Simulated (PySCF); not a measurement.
# Single-point calculation of C$_{2}$H$_{3}$NSi

- system: C$_{2}$H$_{3}$NSi
- method: RKS r2SCAN-D4/def2-TZVPP, density fitting (PySCF 2.14.0)

The geometry comes from this level: PBE0-D4/def2-TZVP.

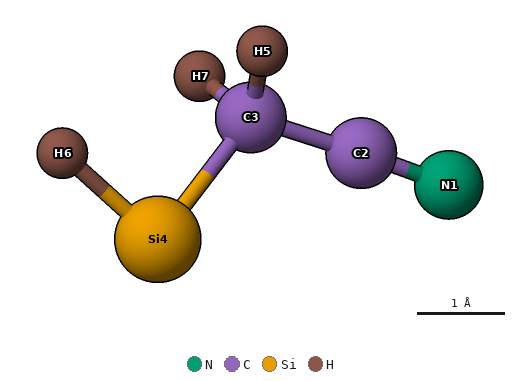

Fig. 1: The structure (ball-and-stick view, seen at a tilt; atoms are numbered from 1 in the order of the input).

### Input
```python
import json, numpy as np
from pyscf import gto, scf, dft, mp, cc
EV, BOHR = 27.211386245988, 0.529177210903
mol = gto.M(atom="""
N 0.838684 -2.236594 1.430657
C 0.723861 -1.222295 0.898804
C 0.531053 0.036592 0.223813
Si -1.243448 0.333530 -0.477250
H 0.764928 0.870439 0.898009
H -0.826097 1.704255 -1.008949
H 1.234335 0.131464 -0.613678
""", basis="def2-tzvpp", charge=0, spin=0, max_memory=4335, verbose=0)
def mean_field(mol, dm=None):
    mf = dft.RKS(mol, xc="r2scan").density_fit()
    mf.conv_tol = 1e-9; mf.grids.level = 4
    mf.kernel(dm0=dm)
    if not mf.converged: mf = mf.newton().run(mf.mo_coeff, mf.mo_occ)
    assert mf.converged
    return mf
def d4(mol):
    from pyscf.dispersion.dftd4 import DFTD4Dispersion
    real = gto.M(atom=[(mol.atom_pure_symbol(i), mol.atom_coord(i)) for i in range(7)], unit='B', charge=mol.charge, spin=None, basis='def2-svp', verbose=0)
    r = DFTD4Dispersion(real, xc="r2scan", atm=True).get_dispersion(grad=True); return r["energy"], r["gradient"]
def energy_and_gradient(mol, dm=None):
    mf = mean_field(mol, dm); e, g = d4(mol)
    return mf, (mf.e_tot + e) * EV, (mf.nuc_grad_method().kernel()[:7] + g) * EV / BOHR
out = {}
mf = mean_field(mol); e = d4(mol)[0]
out.update(energy=(mf.e_tot + e) * EV, converged=True, dispersion=e * EV)
out['s2'] = mf.spin_square()[0]; out['nelec'] = mol.nelec
print(f"Total energy {out['energy']:.6f} eV, <S^2> {out['s2']:.4f}")
json.dump(out, open("out.json", "w"), default=float)
```

Run as:
```bash
OMP_NUM_THREADS=2 python run.py
```

### Output
```
Total energy -11486.647136 eV, <S^2> 0.0000
```

### Results in brief

```json
{"quantity": "outcome", "value": "converged"}
{"quantity": "total energy", "value": "−11486.6471 eV"}
{"quantity": "dispersion energy", "value": "−0.0330 eV"}
{"quantity": "hardware", "value": "2 threads of Oxide Virtual Turin-like, 27 GiB of memory available, shared host"}
{"quantity": "wall time", "value": "19 s (CPU time 35 s)"}
{"quantity": "peak memory", "value": "0.68 GiB"}
```
